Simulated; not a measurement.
# SrGe2Mo2: one candidate of a structure search

Where does this trial cell of SrGe2Mo2 go when cell and atoms are let free?

Method: DFT PBE, scalar-relativistic, plane waves, PAW.

## 1. The system as given

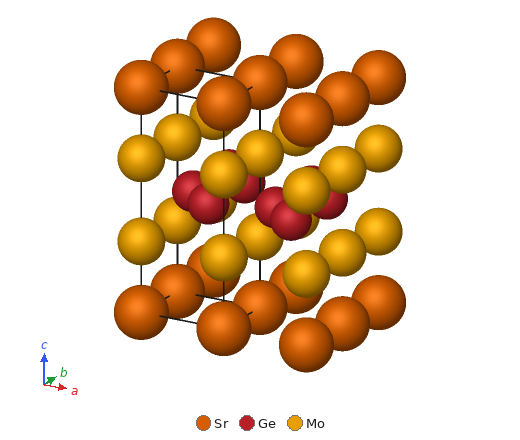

The starting structure, seen slightly off an axis (strontium orange, germanium red, molybdenum amber). 2×2×1 cells are drawn. Atoms on the faces are drawn again on the opposite ones.

As a file:

```
CELL_PARAMETERS angstrom
4.12661 0.00000 0.00000
-2.06330 3.57375 0.00000
0.00000 0.00000 7.76590
ATOMIC_POSITIONS crystal
Sr 0.00000 0.00000 0.00000
Ge 0.66667 0.33333 0.50000
Ge 0.33333 0.66667 0.50000
Mo 0.00000 0.00000 0.31543
Mo 0.00000 0.00000 0.68457
```

A structure generator made this guess: random cell by space group and Wyckoff sites (P6/mmm, No. 191). Its size is a rough estimate.

## 2. Probe: one point on a coarse mesh

Input file input.yaml:

```yaml
crystal:
  lattice:
    - [4.12660876, 0.0, 0.0]
    - [-2.06330438, 3.57374801, 0.0]
    - [0.0, 0.0, 7.7659014]
  atoms:
    - { symbol: Sr, position: [0.0, 0.0, 0.0] }
    - { symbol: Ge, position: [0.66666667, 0.33333333, 0.5] }
    - { symbol: Ge, position: [0.33333333, 0.66666667, 0.5] }
    - { symbol: Mo, position: [0.0, 0.0, 0.31542564] }
    - { symbol: Mo, position: [0.0, 0.0, 0.68457436] }
basis:
  ecutwfc: 420
kpoints:
  mp_grid: { grid: [6, 6, 2] }
hamiltonian:
  xc: pbe
scf:
  occupations: { method: gaussian, width: 0.1 }
  lower_state_search: "off"
output:
  forces: true
  stress: true
  eigenvalues: true
```

Started as:

```sh
$ dft run input.yaml --threads 1 --pin off --max-ram 2560MiB --backend cpu --events-out ev --progress --plain --runs-dir out
```

What it wrote, shortened:

```text
Warning: RAYON_NUM_THREADS=1 ignored (pool sized by the plan → 1); use --threads N
[...]
Pseudopotentials: kind: paw
Pseudopotential: Sr, paw, valence charge 10, recommended cutoff 420 eV (normal), Sr.paw
Pseudopotential: Ge, paw, valence charge 14, recommended cutoff 420 eV (normal), Ge.paw
Pseudopotential: Mo, paw, valence charge 14, recommended cutoff 420 eV (normal), Mo.paw
Functional definition: PBE
[...]
Crystal: 5 atoms, lattice volume = 114.527 Å³
Basis set: ecut = 420 eV, 2221 PW (Γ), exchange–correlation on 60×60×108 points (8 copies of the dense FFT grid, shifted against one another)
Bands: 40, of which v1, the nominal top of the filled ones, is band 33 counted from 1 (32 counted from 0)
[...]
SCF converged after 10 iterations
Free energy (F): -22039.265467 eV
[...]
E sigma→0 (E₀):  -22039.247706 eV
Entropy (-TS):   -0.035522 eV (-7.104 meV/atom)
Fermi energy:    11.486520 eV
[...]
--- Forces (eV/Å), atoms counted from 1 ---
  atom   1  Sr    -0.00000000     0.00000000     0.00000000
  atom   2  Ge    -0.00000000    -0.00000000     0.00000000
  atom   3  Ge    -0.00000000     0.00000000     0.00000000
  atom   4  Mo     0.00000000     0.00000000     3.84630344
  atom   5  Mo     0.00000000     0.00000000    -3.84630344
[...]
--- Stress (GPa, compression-positive) ---
        1.896559      -0.000000       0.000000
       -0.000000       1.896559       0.000000
        0.000000       0.000000      10.825011
  P = ⅓ Tr σ = 4.8727 GPa (48.727 kbar)
--- Band table (eV; the first three rows and the last of 14) ---
[...]
```

It took 2.2 s on 1 thread of Intel Xeon 6975P-C (Granite Rapids), shared host; peak memory 0.46 GiB.

From the probe: pressure 4.9 GPa, largest force 3.85 eV/Å, gap on this mesh none (metal). A cheap, loose relaxation comes first.

(Continued in part 2 of 3.)
